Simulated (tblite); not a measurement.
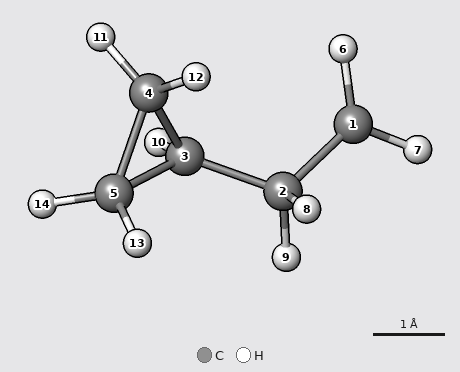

This is the input geometry for a relaxation of C₅H₉ (multiplicity 2). A ball-and-stick model, seen at a tilt.

Theory: GFN2-xTB geometry optimisation, gas phase (tblite 0.8.0).

```xyz
14

C     2.0287    0.6517   -0.2382
C     1.0236   -0.4387   -0.0662
C    -0.3517   -0.0804   -0.4797
C    -1.2845    0.6660    0.4466
C    -1.5507   -0.7845    0.1245
H     1.7224    1.6882   -0.1028
H     3.0690    0.4221   -0.3797
H     1.0487   -0.7460    1.0001
H     1.3589   -1.3121   -0.6435
H    -0.4149    0.1672   -1.5345
H    -1.9435    1.4083    0.0304
H    -0.9365    0.8860    1.4563
H    -1.3864   -1.5224    0.9003
H    -2.3838   -1.0059   -0.5360
```

Q: Where does the relaxation end?

A: The largest move after the best rigid fit is that of H6, 0.062 Å. By element the largest moves are H 0.062 Å, C 0.030 Å. Some distances before and after: C2–C3 1.480 → 1.515 Å, C1–C2 1.493 → 1.474 Å, C3–C5 1.516 → 1.498 Å, C1–H6 1.089 → 1.072 Å. Among the angles between lasting bonds that change: C3–C2–H8 110.9° → 107.9°, C1–C2–H8 107.3° → 110.2°, C1–C2–C3 114.6° → 112.4°. The energy falls by 1.22 kcal/mol in 32 geometry steps.

Step by step:

| step | E − E(0), kcal/mol |
| --- | --- |
| 0 | 0.00 |
| 1 | -0.81 |
| 2 | -0.94 |
| 3 | -1.00 |
| 4 | -1.03 |
| 5 | -1.06 |
| 6 | -1.09 |
| 7 | -1.11 |
| 8 | -1.13 |
| 9 | -1.14 |
| 10 | -1.15 |
| 11 | -1.16 |
| 12 | -1.17 |
| 13 | -1.18 |
| 15 | -1.20 |
| 16 | -1.20 |
| 17 | -1.20 |
| 18 | -1.20 |
| 19 | -1.20 |
| 20 | -1.21 |
| 22 | -1.21 |
| 23 | -1.21 |
| 24 | -1.21 |
| 25 | -1.21 |
| 26 | -1.21 |
| 27 | -1.21 |
| 29 | -1.22 |
| 30 | -1.22 |
| 31 | -1.22 |
| 32 | -1.22 |

Final geometry:

```xyz
14

C     2.0009    0.6507   -0.2266
C     1.0427   -0.4553   -0.0509
C    -0.3578   -0.0799   -0.4900
C    -1.2610    0.6585    0.4499
C    -1.5435   -0.7735    0.1087
H     1.6719    1.6667   -0.1325
H     3.0434    0.4564   -0.3833
H     0.9976   -0.7542    1.0100
H     1.3853   -1.3388   -0.6013
H    -0.4208    0.1847   -1.5388
H    -1.9153    1.4194    0.0528
H    -0.8898    0.8815    1.4388
H    -1.3658   -1.5220    0.8662
H    -2.3884   -0.9946   -0.5255
```

After the run, drawn alike:

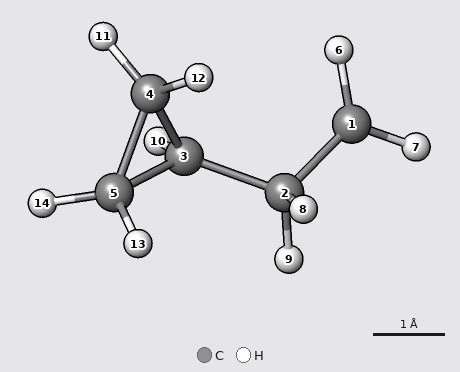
